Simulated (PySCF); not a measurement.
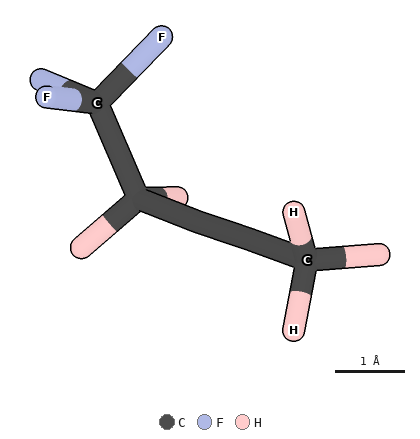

Fig. 1: The structure (stick view, seen at a tilt).

**Run report: C5H5F3, NMR shielding calculation**

The run: NMR shielding calculation of C5H5F3, SMILES CC#CCC(F)(F)F. Method and program: GIAO WP04/pcSseg-1 NMR shielding, non-relativistic, gas phase (PySCF 2.14.0).

The geometry comes from this level: GFN2-xTB. It belongs to a series of runs on one base structure; here: WP04/pcSseg-1; damp 0.1. Figures and captions count atoms from 1; the log counts them from 0 in places.

**Input file**
```
{"job": {"kind": "nmr", "xc": "WP04", "basis": "pcSseg-1", "pop": true, "scf": {"damp": 0.1}}, "charge": 0, "multiplicity": 1}
C      2.578107     0.390748     0.893093
C      1.317618     0.116702     0.245130
C      0.284786    -0.116837    -0.314741
C     -0.996983    -0.384405    -0.941622
C     -2.129846    -0.119798     0.037024
F     -3.328634    -0.364226    -0.523167
F     -2.164072     1.151077     0.459930
F     -2.059991    -0.890125     1.131169
H      2.428581     0.460501     1.969683
H      2.986822     1.332547     0.529125
H      3.286358    -0.409934     0.683769
H     -1.144469     0.263931    -1.809716
H     -1.062666    -1.429694    -1.255997
```

The first line tells a small driver script what to run in PySCF; the rest is the geometry in Å.

Command:
```bash
OMP_NUM_THREADS=1 python <driver script> task.json out
```

**The program's output**
```
damping 0.10 in the first 6 cycles
final grid: 117712 points
cycle   1  E = -502.4934128903  dE =  1.194e+00  |g| = 1.358e+00  |ddm| = 3.813e+00
cycle   2  E = -502.2878452294  dE =  2.056e-01  |g| = 1.810e+00  |ddm| = 1.841e+00
cycle   3  E = -501.9917834462  dE =  2.961e-01  |g| = 2.224e+00  |ddm| = 2.155e+00
cycle   4  E = -500.7066560651  dE =  1.285e+00  |g| = 3.505e+00  |ddm| = 3.164e+00
cycle   5  E = -498.8876483260  dE =  1.819e+00  |g| = 4.430e+00  |ddm| = 4.833e+00
cycle   6  E = -469.7282918371  dE =  2.916e+01  |g| = 1.039e+01  |ddm| = 1.316e+01
cycle   7  E = -276.4981394347  dE =  1.932e+02  |g| = 1.943e+01  |ddm| = 1.365e+02
cycle   8  E = -458.9745029921  dE = -1.825e+02  |g| = 1.046e+01  |ddm| = 1.346e+02
cycle   9  E = -405.3163984836  dE =  5.366e+01  |g| = 1.118e+01  |ddm| = 4.303e+01
cycle  10  E = -497.7813108134  dE = -9.246e+01  |g| = 4.057e+00  |ddm| = 3.986e+01
cycle  11  E = -497.2773786936  dE =  5.039e-01  |g| = 4.470e+00  |ddm| = 7.445e+00
cycle  12  E = -502.5768438530  dE = -5.299e+00  |g| = 9.310e-01  |ddm| = 5.522e+00
cycle  13  E = -502.6772410802  dE = -1.004e-01  |g| = 6.923e-01  |ddm| = 1.337e+00
cycle  14  E = -502.7666381551  dE = -8.940e-02  |g| = 2.860e-01  |ddm| = 6.304e-01
cycle  15  E = -502.7847146485  dE = -1.808e-02  |g| = 8.642e-02  |ddm| = 2.535e-01
cycle  16  E = -502.7859520103  dE = -1.237e-03  |g| = 4.840e-02  |ddm| = 1.134e-01
cycle  17  E = -502.7865500891  dE = -5.981e-04  |g| = 9.319e-03  |ddm| = 4.240e-02
cycle  18  E = -502.7865674279  dE = -1.734e-05  |g| = 2.775e-03  |ddm| = 7.750e-03
cycle  19  E = -502.7865687627  dE = -1.335e-06  |g| = 1.098e-03  |ddm| = 2.354e-03
cycle  20  E = -502.7865689582  dE = -1.955e-07  |g| = 3.706e-04  |ddm| = 9.388e-04
cycle  21  E = -502.7865689786  dE = -2.048e-08  |g| = 6.842e-05  |ddm| = 2.416e-04
cycle  22  E = -502.7865689793  dE = -7.055e-10  |g| = 2.741e-05  |ddm| = 6.350e-05
converged SCF energy = -502.7865689793

GIAO shielding tensors (ppm)
atom      isotropic    diamagn.    paramagn.     s11        s22        s33       span
  0 C      168.349     256.506     -88.157    160.777    161.024    183.246     22.469
  1 C       92.282     264.718    -172.436     -0.517      7.312    270.052    270.568
  2 C      106.154     264.468    -158.314     21.992     23.032    273.437    251.445
  3 C      143.421     255.838    -112.417    127.566    139.600    163.098     35.531
  4 C       35.085     245.016    -209.931     32.125     34.450     38.680      6.555
  5 F      249.013     471.595    -222.583    157.439    238.815    350.785    193.347
  6 F      251.346     478.500    -227.154    162.032    244.779    347.227    185.195
  7 F      251.296     478.383    -227.088    161.967    244.753    347.167    185.200
  8 H       29.940      30.744      -0.805     25.071     28.628     36.119     11.048
  9 H       29.973      29.328       0.645     25.182     28.279     36.457     11.274
 10 H       29.993      28.669       1.324     25.208     28.217     36.552     11.343
 11 H       28.923      29.414      -0.491     24.512     28.511     33.746      9.234
 12 H       28.921      29.276      -0.354     24.507     28.513     33.744      9.237
```

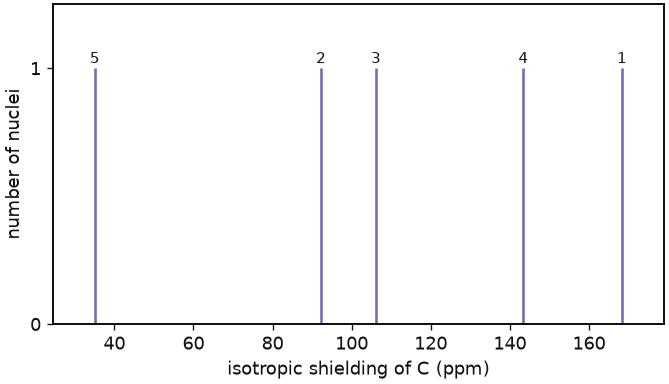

Fig. 2: Isotropic shieldings of the carbon nuclei in this fixed geometry, labelled by atom number; shielding grows to the right, so chemical shift grows to the left. The least shielded is C5 (35.1 ppm), the most shielded C1 (168.3 ppm).

**Results in brief**

```csv
quantity,value
outcome,converged
total energy,−502.786569 hartree
HOMO,−8.86 eV
LUMO,−1.14 eV
dipole moment,2.74 D
"isotropic shielding, C",35.1 to 168.3 ppm
"isotropic shielding, F",249.0 to 251.3 ppm
"isotropic shielding, H",28.9 to 30.0 ppm
hardware,"1 CPU thread, shared host"
wall time,52 s
peak memory,0.89 GiB
```

**Notes**

Settings chosen away from the usual ones: WP04/pcSseg-1; damp 0.1.

Hardware used: one thread of Arm Neoverse N1. The machine was shared with other jobs.
